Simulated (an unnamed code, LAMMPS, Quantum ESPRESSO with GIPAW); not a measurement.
# Melt-quench, DFT and GIPAW on a model aluminate glass

Which local units give which NMR lines? A small periodic model is made and every site computed. The system is an aluminate glass of 28 atoms, Al8Ba4O16.

### 1. Making the glass

A disordered network takes many picoseconds of dynamics to form, which is cheap only with a classical potential.

4 Al2O3 and 4 BaO are placed at random in a cube, melted at 3500 K and cooled at 20 K/ps under a pair potential with partial charges, then annealed from 600 K and put through a short minimisation. The parameters are a working set for making starting structures, not a validated force field for this composition.

The input, glass.data:

```
glass

28 atoms
3 atom types

0 7.4650 xlo xhi
0 7.4650 ylo yhi
0 7.4650 zlo zhi

Masses

1 26.982 # Al
2 137.327 # Ba
3 15.999 # O

Atoms # charge

1 1 1.8000 1.8746 7.1312 1.3503
2 1 1.8000 4.9921 1.3480 0.0904
3 1 1.8000 6.0839 2.4314 2.1420
4 1 1.8000 5.5331 4.1585 2.1414
5 1 1.8000 0.7908 5.4215 2.6467
6 1 1.8000 2.4065 2.3040 5.1673
7 1 1.8000 5.3173 5.5512 5.9320
8 1 1.8000 2.8806 5.2106 7.2930
9 2 1.2000 2.8414 0.6387 5.7060
10 2 1.2000 3.6972 6.4478 3.6857
11 2 1.2000 6.1971 6.6149 1.1907
12 2 1.2000 7.0626 7.2368 6.6439
13 3 -1.2000 4.2587 6.3144 7.2019
14 3 -1.2000 1.6893 4.5416 4.0780
15 3 -1.2000 6.7963 3.5725 6.4342
16 3 -1.2000 3.6257 2.9893 6.3503
17 3 -1.2000 7.0368 1.0575 3.7334
18 3 -1.2000 7.4358 2.1035 0.5146
19 3 -1.2000 1.9258 0.3535 3.2679
20 3 -1.2000 4.7248 0.6130 5.7897
21 3 -1.2000 2.8624 3.7149 1.9567
22 3 -1.2000 3.7757 0.2067 1.2611
23 3 -1.2000 4.2297 3.9158 4.2674
24 3 -1.2000 1.7213 2.1965 1.5541
25 3 -1.2000 4.5786 4.5639 0.6311
26 3 -1.2000 0.8136 6.1638 0.0074
27 3 -1.2000 6.0643 2.0364 5.5833
28 3 -1.2000 1.9683 1.5829 7.3892
```

The input, in.glass:

```
units metal
atom_style charge
boundary p p p
read_data glass.data
pair_style hybrid/overlay coul/dsf 0.25 8.0 pedone 5.5
pair_coeff * * coul/dsf
pair_coeff 1 1 pedone 0 1 1 20 # Al-Al
pair_coeff 1 2 pedone 0 1 1 20 # Al-Ba
pair_coeff 1 3 pedone 0.361581 1.900442 2.164818 0.9 # Al-O
pair_coeff 2 2 pedone 0 1 1 20 # Ba-Ba
pair_coeff 2 3 pedone 0.065011 1.547596 3.39341 5 # Ba-O
pair_coeff 3 3 pedone 0.042395 1.379316 3.618701 22 # O-O
neigh_modify every 1 delay 0 check yes one 4000
minimize 1e-6 1e-6 300 3000
reset_timestep 0
timestep 0.001
velocity all create 3500 6248 mom yes rot yes
thermo_style custom step temp pe press vol density
thermo 5000
fix 1 all nvt temp 3500 3500 0.1
run 20000
unfix 1
timestep 0.002
thermo 6666
dump 1 all custom 16000 quench.dump id type xs ys zs
dump_modify 1 sort id
fix 2 all nvt temp 3500 300 0.1
run 80000
unfix 2
undump 1
thermo 2500
fix 3 all npt temp 600 300 0.1 iso 1.0 1.0 1.0
run 15000
unfix 3
fix 4 all box/relax iso 0.0
minimize 1e-10 1e-8 2000 20000
write_dump all custom final.dump id type xs ys zs modify sort id
```

Run with:

```sh
$ lmp -in in.glass -log none -nocite
```

Numbers of over 12 decimals in the logs are rounded to 6 here.

What it wrote:

```text
LAMMPS
  orthogonal box = (0 0 0) to (7.465 7.465 7.465)
  28 atoms
   Step          Temp          E_pair         E_mol          TotEng         Press
         0   0             -159.55614      0             -159.55614      274052.11
        95   0             -321.2888       0             -321.2888      -13866.834
95 steps with 28 atoms
Minimization stats:
  Stopping criterion = linesearch alpha is zero
  Energy initial, next-to-last, final =
     -159.556138547427  -321.288795583761  -321.288795583761
   Step          Temp          PotEng         Press          Volume        Density
         0   3500          -321.2888       17496.781      415.99627      4.0761327
      5000   2793.5997     -309.52942      10547.411      415.99627      4.0761327
     10000   4047.7842     -303.4611       75732.914      415.99627      4.0761327
     15000   3946.6955     -308.47446      17521.238      415.99627      4.0761327
     20000   2701.3467     -310.56747      54150.361      415.99627      4.0761327
20000 steps with 28 atoms
   Step          Temp          PotEng         Press          Volume        Density
     20000   2701.3467     -310.56747      54150.361      415.99627      4.0761327
     26664   3538.051      -307.90057      55226.185      415.99627      4.0761327
     33330   2790.972      -312.86492      29914.38       415.99627      4.0761327
     39996   4143.8472     -311.82496      59302.693      415.99627      4.0761327
     46662   2603.5874     -312.14575      25056.101      415.99627      4.0761327
     53328   1798.2053     -315.85744      55807.392      415.99627      4.0761327
     59994   1618.5428     -316.77134      4810.4706      415.99627      4.0761327
     66660   1378.5135     -318.56933     -10474.115      415.99627      4.0761327
     73326   1148.8227     -316.75327     -16910.254      415.99627      4.0761327
     79992   951.87936     -320.02893     -19072.611      415.99627      4.0761327
     86658   936.66608     -320.14873     -2493.7826      415.99627      4.0761327
     93324   561.75726     -321.10891     -16327.087      415.99627      4.0761327
     99990   266.81216     -321.91774     -14271.839      415.99627      4.0761327
    100000   369.11185     -322.2031      -26792.365      415.99627      4.0761327
80000 steps with 28 atoms
   Step          Temp          PotEng         Press          Volume        Density
    100000   369.11185     -322.2031      -26792.365      415.99627      4.0761327
    102500   564.76193     -320.91639     -11964.337      394.10536      4.3025449
    105000   467.12573     -322.02945      5893.3508      392.20221      4.3234229
    107500   397.59326     -322.2718      -16242.1        399.75854      4.2417005
    110000   437.76425     -322.64274     -22913.707      400.42646      4.2346253
    112500   391.38023     -322.78824     -32370.884      393.73671      4.3065732
    115000   270.74        -323.02793     -2983.879       390.34917      4.3439467
15000 steps with 28 atoms
WARNING: Energy due to 1 extra global DOFs will be included in minimizer energies
   Step          Temp          PotEng         Press          Volume        Density
    115000   270.74        -323.02793     -2983.879       390.34917      4.3439467
    115079   270.74        -323.92673      2671.1361      385.86991      4.3943722
79 steps with 28 atoms
Minimization stats:
  Stopping criterion = energy tolerance
  Energy initial, next-to-last, final =
     -323.027932944842   -323.92673417665   -323.92673419367
```

### 2. Relaxing the model

Shieldings move by ppm for hundredths of an ångström, so the atoms must first be relaxed by DFT. Cell and atoms are free.

This step: DFT, PBE, plane waves, PAW, scalar-relativistic, relaxation; PAW set soft_1 (unnamed code).

The input, input.yaml:

```yaml
crystal:
  lattice:
    - [7.2802613472, 0.0, 0.0]
    - [0.0, 7.2802613472, 0.0]
    - [0.0, 0.0, 7.2802613472]
  atoms:
    - { symbol: Al, position: [0.551738, 0.673916, 0.837331] }
    - { symbol: Al, position: [0.373398, 0.351998, 0.941264] }
    - { symbol: Al, position: [0.085882, 0.04525, 0.812405] }
    - { symbol: Al, position: [0.225699, 0.751825, 0.129494] }
    - { symbol: Al, position: [0.692387, 0.221886, 0.688721] }
    - { symbol: Al, position: [0.81052, 0.869848, 0.9829] }
    - { symbol: Al, position: [0.507311, 0.012328, 0.133467] }
    - { symbol: Al, position: [0.376192, 0.912927, 0.532122] }
    - { symbol: Ba, position: [0.90616, 0.361996, 0.137436] }
    - { symbol: Ba, position: [0.835768, 0.85744, 0.446856] }
    - { symbol: Ba, position: [0.08659, 0.545962, 0.651437] }
    - { symbol: Ba, position: [0.499104, 0.4608, 0.37046] }
    - { symbol: O, position: [0.819667, 0.325644, 0.519952] }
    - { symbol: O, position: [0.190318, 0.251014, 0.840874] }
    - { symbol: O, position: [0.413568, 0.224797, 0.129497] }
    - { symbol: O, position: [0.739303, 0.033212, 0.154725] }
    - { symbol: O, position: [0.377111, 0.881282, 0.282972] }
    - { symbol: O, position: [0.704111, 0.675469, 0.116512] }
    - { symbol: O, position: [0.317611, 0.582076, 0.981632] }
    - { symbol: O, position: [0.159407, 0.944366, 0.616468] }
    - { symbol: O, position: [0.528237, 0.089515, 0.574328] }
    - { symbol: O, position: [0.788986, 0.725492, 0.786061] }
    - { symbol: O, position: [0.45041, 0.702362, 0.617944] }
    - { symbol: O, position: [0.487369, 0.900405, 0.927553] }
    - { symbol: O, position: [0.070277, 0.887501, 0.003803] }
    - { symbol: O, position: [0.574688, 0.391517, 0.820724] }
    - { symbol: O, position: [0.8475, 0.09114, 0.813365] }
    - { symbol: O, position: [0.117065, 0.625255, 0.294131] }
  symmetry: { detect: false }
kpoints:
  mp_grid: { grid: [2, 2, 2] }
scf:
  occupations: { method: fermi_dirac, width: 0.05 }
hamiltonian:
  xc: pbe
  pseudopotentials: { kind: paw, paw: { folder: soft_1 } }
output:
  forces: true
  stress: true
relax:
  f_tol: 0.04
  max_steps: 100
  escape_saddle: false
  cell: { stress_tol: 0.4, fix: [] }
```

Run with:

```sh
$ dft run input.yaml --threads 8 --pin off --max-ram 14336MiB --backend cpu --events-out ev --progress --plain --runs-dir out
```

What it wrote:

```text
Engine: dft, aarch64-unknown-linux-gnu
Pseudopotentials: kind: paw
Pseudopotential: Al, paw, valence charge 3, recommended cutoff 420 eV (normal), soft_1/Al.paw
Pseudopotential: Ba, paw, valence charge 10, recommended cutoff 420 eV (normal), soft_1/Ba.paw
Pseudopotential: O, paw, valence charge 6, recommended cutoff 420 eV (normal), soft_1/O.paw
Functional definition: PBE
  parameter kappa = 0.804
  parameter beta = 0.066725
  exchange = pbe_x(kappa = kappa, mu = beta*pi^2/3)
  correlation = pbe_c(beta = beta)
Crystal: 28 atoms, lattice volume = 385.870 Å³
Basis set: ecut = 420 eV, 7497 PW (Γ), exchange–correlation on 100×100×100 points (8 copies of the dense FFT grid, shifted against one another)
Bands: 108, of which v1, the nominal top of the filled ones, is band 80 counted from 1 (79 counted from 0)
Symmetry: 1 space group operations
k-points: 8
Non-local potential: Al, projectors of the file, l = 0: 2, l = 1: 2, l = 2: 1
Non-local potential: Ba, projectors of the file, l = 0: 3, l = 1: 2, l = 2: 2, l = 3: 2
Non-local potential: O, projectors of the file, l = 0: 2, l = 1: 2, l = 2: 1
PAW form: soft (Blöchl's): semilocal exchange-correlation on the pseudo side does not see the compensation charge
PAW one-centre angular grid: Al, 110 points (default); XC on 64 Gauss nodes
PAW one-centre angular grid: Ba, 194 points (default); XC on 64 Gauss nodes
PAW one-centre angular grid: O, 110 points (default); XC on 64 Gauss nodes
Initial density: superposition of atomic densities (chi_scale 0.1, normalization cell, long waves kept (reshape's long-wave potential 0.46 eV rms))
Initial wavefunctions: pseudopotential atomic-orbital guess
Functional: x = pbe(κ = 0.804, μ = 0.219515), c = pbe(β = 0.066725)
SCF iter   1: F=—  HF=-37229.925692 eV  |F-HF|=—  |Δ(HF+E_count)|=         —  Δρ=6.55e-2  dr2=4.50e1  ethr=3.10e-3  ⟨swp⟩=10.5  Hψ=5390  notcnv=0  defer=117
preconditioner: auto → Resta (q_TF=auto, 2.356 Å⁻¹)  ε∞=4.6  [insulator: Δε(μ)=0.168 eV  Ē_g=12.358 eV  σ=0.050 eV  W_gap=0.66  n_scr=80 (ndim 8)  ℏωp=23.3 eV  f_vac=0.000  D(μ)=4.74/eV (n_scr^D=18)  ε∞_Penn≈4.6]
SCF iter   2: F=—  HF=-37221.445063 eV  |F-HF|=—  |Δ(HF+E_count)|=    8.48e0  Δρ=3.56e-2  dr2=1.30e1  ethr=3.10e-3  ⟨swp⟩=3.1  Hψ=2030  notcnv=0  defer=153
SCF iter   3: F=—  HF=-37217.738214 eV  |F-HF|=—  |Δ(HF+E_count)|=    3.71e0  Δρ=1.56e-2  dr2=1.79e0  ethr=3.10e-3  ⟨swp⟩=4.2  Hψ=1640  notcnv=0  defer=162
SCF iter   4: F=—  HF=-37217.337146 eV  |F-HF|=—  |Δ(HF+E_count)|=   4.01e-1  Δρ=7.32e-3  dr2=2.11e-1  ethr=1.12e-3  ⟨swp⟩=3.5  Hψ=1576  notcnv=0  defer=165
SCF iter   5: F=—  HF=-37217.305772 eV  |F-HF|=—  |Δ(HF+E_count)|=   3.14e-2  Δρ=2.92e-3  dr2=5.37e-2  ethr=1.32e-4  ⟨swp⟩=2.9  Hψ=1569  notcnv=0  defer=173
SCF iter   6: F=—  HF=-37217.302744 eV  |F-HF|=—  |Δ(HF+E_count)|=   3.03e-3  Δρ=1.14e-3  dr2=4.32e-3  ethr=3.35e-5  ⟨swp⟩=2.0  Hψ=1252  notcnv=0  defer=173
SCF iter   7: F=—  HF=-37217.303378 eV  |F-HF|=—  |Δ(HF+E_count)|=   6.34e-4  Δρ=2.87e-4  dr2=4.22e-4  ethr=2.70e-6  ⟨swp⟩=2.0  Hψ=1329  notcnv=0  defer=173
SCF iter   8: F=—  HF=-37217.303774 eV  |F-HF|=—  |Δ(HF+E_count)|=   3.96e-4  Δρ=1.02e-4  dr2=5.43e-5  ethr=2.64e-7  ⟨swp⟩=2.0  Hψ=1170  notcnv=0  defer=173
SCF iter   9: F=—  HF=-37217.303354 eV  |F-HF|=—  |Δ(HF+E_count)|=   4.20e-4  Δρ=6.67e-5  dr2=1.46e-5  ethr=3.39e-8  ⟨swp⟩=2.0  Hψ=1408  notcnv=0  defer=173
SCF iter  10: F=—  HF=-37217.303359 eV  |F-HF|=—  |Δ(HF+E_count)|=   4.05e-6  Δρ=1.19e-5  dr2=7.91e-7  ethr=9.14e-9  ⟨swp⟩=2.0  Hψ=1299  notcnv=0  defer=173
SCF iter  11: F=—  HF=-37217.303359 eV  |F-HF|=—  |Δ(HF+E_count)|=   8.25e-7  Δρ=5.04e-6  dr2=1.01e-7  ethr=4.94e-10  ⟨swp⟩=2.0  Hψ=1220  notcnv=0  defer=173
SCF iter  12: F=-37217.303359 eV  HF=-37217.303359 eV  |F-HF|=2.53e-9  |Δ(HF+E_count)|=   5.45e-8  Δρ=2.64e-6  dr2=2.30e-8  ethr=6.25e-11  ⟨swp⟩=4.0  Hψ=2618  notcnv=0
[...]
SCF converged after 4 iterations
Free energy (F): -37219.034842 eV
Harris-Foulkes:  -37219.034842 eV  (|F-HF|=1.60e-10)
Internal energy: -37219.034842 eV  (E = F + TS)
E sigma→0 (E₀):  -37219.034842 eV
Fermi energy:    7.724244 eV
--- Per-component energies (eV) ---
  E_band       = -282.404799
  E_kinetic    = 3568.236732
  E_local      = -7945.537397  (includes V_loc(G=0)·N_el)
  E_nonlocal   = 1288.819348
  E_hartree    = 2967.153083
  E_xc         = -2259.544232
  E_vxc        = -2232.976431  (∫ρ·V_xc dr)
  E_paw        = -27145.894546  (= ΣΔE_a)
  E_vpaw       = -895.262404  (= ΣTr[D̂ρ^β])
  E_aug_tail   = 0.012416  (compensation charges beyond the density's cutoff)
  E_ewald      = -7692.280247
  E_smearing   = -0.000000  (= −TS)
  E_closure    = -0.000000  (closes the sum)
  Σ components = -37219.034842   (vs F -37219.034842, Δ=0.00e0)
--- Forces (eV/Å), atoms counted from 1 ---
  atom   1  Al    -0.00049112    -0.00169705     0.00349659
  atom   2  Al    -0.00115210    -0.00053718     0.00026759
  atom   3  Al    -0.00247755    -0.00217423    -0.00564407
  atom   4  Al     0.00548500     0.00678485    -0.00436774
  atom   5  Al    -0.00640562    -0.00114439     0.00148461
  atom   6  Al     0.00253944     0.00593074     0.00542899
  atom   7  Al     0.00035490    -0.00182160    -0.00132772
  atom   8  Al    -0.00138143     0.00021819    -0.00666374
  atom   9  Ba    -0.00025687     0.00007536    -0.00344356
  atom  10  Ba    -0.00286804    -0.00339195    -0.00442440
  atom  11  Ba    -0.00544966    -0.00187781     0.00078514
  atom  12  Ba    -0.00910548     0.00409972    -0.00405852
  atom  13  O      0.00328528    -0.00015909     0.00229657
  atom  14  O     -0.00673094     0.00348426    -0.00069399
[...]
atom  24  O      0.00318668    -0.00615113    -0.00222107
  atom  25  O     -0.00010846    -0.00429087     0.00465053
  atom  26  O      0.00427750     0.00134267     0.00160046
  atom  27  O      0.00486967     0.00464790    -0.00515837
  atom  28  O      0.00097737    -0.00379893     0.00066807
  max |Σ_I F_I| component: 6.12e-5 eV/Å
--- Stress (GPa, compression-positive) ---
        0.018369      -0.006113       0.004001
       -0.006115       0.028089      -0.013869
        0.003984      -0.013881       0.045682
  P = ⅓ Tr σ = 0.0307 GPa (0.307 kbar)
--- Relaxed structure (11 steps of the walk, 11 accepted, 2 SCFs on fresh bases) ---
  F+E_penalty+E_count = -37219.03484224 eV   max|allowed force component| = 9.106e-3 eV/Å   (the final SCF, on the basis selected at the relaxed cell)
  cell:  # Å, volume = 409.5890 Å³
    - [7.452571, -0.051532, 0.122885]
    - [-0.051532, 7.361996, -0.018950]
    - [0.122885, -0.018950, 7.467720]
  atoms:
    - { symbol: Al, position: [0.542837, 0.668654, 0.816704] }
    - { symbol: Al, position: [0.369479, 0.351901, 0.934766] }
    - { symbol: Al, position: [0.061832, 0.044546, 0.816400] }
    - { symbol: Al, position: [0.216634, 0.745581, 0.133021] }
    - { symbol: Al, position: [0.687075, 0.238348, 0.659095] }
    - { symbol: Al, position: [0.793979, 0.820420, 1.019091] }
    - { symbol: Al, position: [0.523879, 0.020652, 0.135581] }
    - { symbol: Al, position: [0.366336, 0.930541, 0.518880] }
    - { symbol: Ba, position: [0.915885, 0.353894, 0.163767] }
    - { symbol: Ba, position: [0.824829, 0.862206, 0.463773] }
    - { symbol: Ba, position: [0.069050, 0.535649, 0.657099] }
    - { symbol: Ba, position: [0.493533, 0.479571, 0.363881] }
    - { symbol: O, position: [0.814797, 0.364712, 0.498971] }
    - { symbol: O, position: [0.168451, 0.253893, 0.867999] }
    - { symbol: O, position: [0.451074, 0.242335, 0.117342] }
    - { symbol: O, position: [0.756628, 0.019751, 0.176238] }
    - { symbol: O, position: [0.357192, 0.897624, 0.272159] }
    - { symbol: O, position: [0.745584, 0.648089, 0.184959] }
    - { symbol: O, position: [0.332712, 0.591751, 0.972319] }
    - { symbol: O, position: [0.147879, 0.946207, 0.615213] }
    - { symbol: O, position: [0.528495, 0.105642, 0.536286] }
    - { symbol: O, position: [0.790617, 0.684834, 0.810125] }
    - { symbol: O, position: [0.460594, 0.730126, 0.603396] }
    - { symbol: O, position: [0.543606, 0.877638, 0.948025] }
    - { symbol: O, position: [0.057259, 0.873583, -0.000412778] }
    - { symbol: O, position: [0.541538, 0.402832, 0.772467] }
    - { symbol: O, position: [0.837408, 0.107400, 0.783008] }
    - { symbol: O, position: [0.137194, 0.598845, 0.304282] }
```

It took 40 s on 8 threads of Arm Neoverse V1, shared host; peak memory 1.8 GiB.

The steps of the relaxation:

```
step  energy less that of the first step (eV)  largest force component (eV/Å)  pressure (GPa)  volume (Å³)
   1                                   0.0000                          1.6111            7.48       385.87
   2                                  -0.8122                          0.9872            5.01       389.43
   3                                  -1.1423                          0.5663            1.38       398.31
   4                                  -1.2745                          0.9378           -0.05       400.87
   5                                  -1.5416                          0.3327            0.06       404.74
   6                                  -1.6037                          0.3748            0.00       405.80
   7                                  -1.6427                          0.1450           -0.17       410.12
   8                                  -1.6615                          0.0890            0.00       408.35
   9                                  -1.6627                          0.0656            0.00       408.54
  10                                  -1.6637                          0.0159            0.01       408.48
 11*                                  -1.7296                          0.0148            0.29       408.48
  12                                  -1.7294                          0.0092            0.03       409.59
 13*                                  -1.7315                          0.0091            0.03       409.59
```

Relaxation steps marked * repeat the geometry before them on a plane-wave basis chosen anew for their cell, so energy and pressure can jump there.

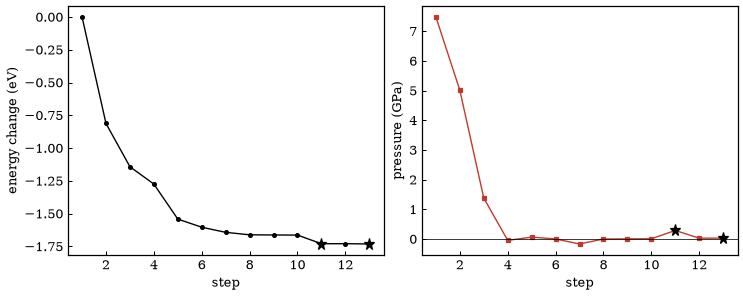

Energy and pressure along the relaxation. Stars mark steps on a basis chosen anew.

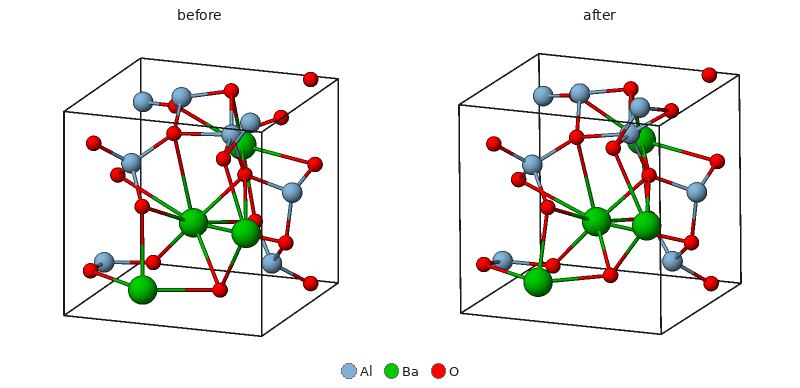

Before and after, at one scale. Bonds to atoms that aren't drawn are left out.

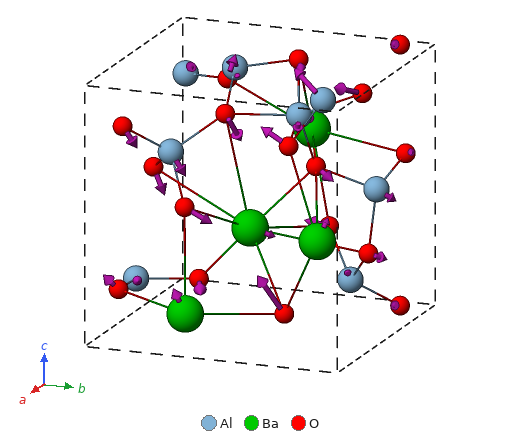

Displacements in the relaxation, exaggerated, measured against the changing cell; the longest in the cell stands for 0.64 Å. Bonds to atoms that aren't drawn are left out. Some periodic images of atoms are drawn too.

```
     cell as run  before  after  change
           a (Å)   7.280  7.454  +2.4 %
           b (Å)   7.280  7.362  +1.1 %
           c (Å)   7.280  7.469  +2.6 %
           α (°)   90.00  90.30  +0.3 %
           β (°)   90.00  88.11  -2.1 %
           γ (°)   90.00  90.80  +0.9 %
volume (Å³/atom)   13.78  14.63  +6.1 %
```

The atoms that moved most (Å, as changes of fractional coordinates times the final cell):

```
atom      dx      dy      dz  length
 O18   0.319  -0.205   0.517   0.641
 O24   0.423  -0.171   0.160   0.483
 Al6  -0.116  -0.364   0.269   0.467
 O26  -0.254   0.086  -0.365   0.452
 O22   0.017  -0.300   0.181   0.351
 O13  -0.041   0.288  -0.158   0.331
 O15   0.277   0.127  -0.086   0.317
 O21  -0.004   0.119  -0.284   0.308
```

Final coordinates:

```
Al Ba O
1.0
     7.45257   -0.05153    0.12289
    -0.05153    7.36200   -0.01895
     0.12289   -0.01895    7.46772
Al Ba O
8 4 16
Direct
  0.54284 0.66865 0.81670
  0.36948 0.35190 0.93477
  0.06183 0.04455 0.81640
  0.21663 0.74558 0.13302
  0.68708 0.23835 0.65909
  0.79398 0.82042 0.01909
  0.52388 0.02065 0.13558
  0.36634 0.93054 0.51888
  0.91589 0.35389 0.16377
  0.82483 0.86221 0.46377
  0.06905 0.53565 0.65710
  0.49353 0.47957 0.36388
  0.81480 0.36471 0.49897
  0.16845 0.25389 0.86800
  0.45107 0.24234 0.11734
  0.75663 0.01975 0.17624
  0.35719 0.89762 0.27216
  0.74558 0.64809 0.18496
  0.33271 0.59175 0.97232
  0.14788 0.94621 0.61521
  0.52850 0.10564 0.53629
  0.79062 0.68483 0.81012
  0.46059 0.73013 0.60340
  0.54361 0.87764 0.94803
  0.05726 0.87358 0.99959
  0.54154 0.40283 0.77247
  0.83741 0.10740 0.78301
  0.13719 0.59884 0.30428
```

(Part 1 of 3 ends here.)

[Banner, clock, file and message-heading lines were taken out of the pw.x and gipaw.x logs.]

[Logs are printed without paths, hosts, clocks, repeated set-up lines and the standing remarks that a program may print on its own settings, such as how far it seeks lower states.]

[Hosts, paths, dates, database ids (printed as entryN), source tags and the programs' standing remarks are cut or masked in the printed files.]

[Where a shifted k mesh is named, it is that of the shielding runs; field gradients and relaxations by the unnamed code can have run on the unshifted mesh.]

[This study's Quantum ESPRESSO runs used a patched development version (8.0dev).]
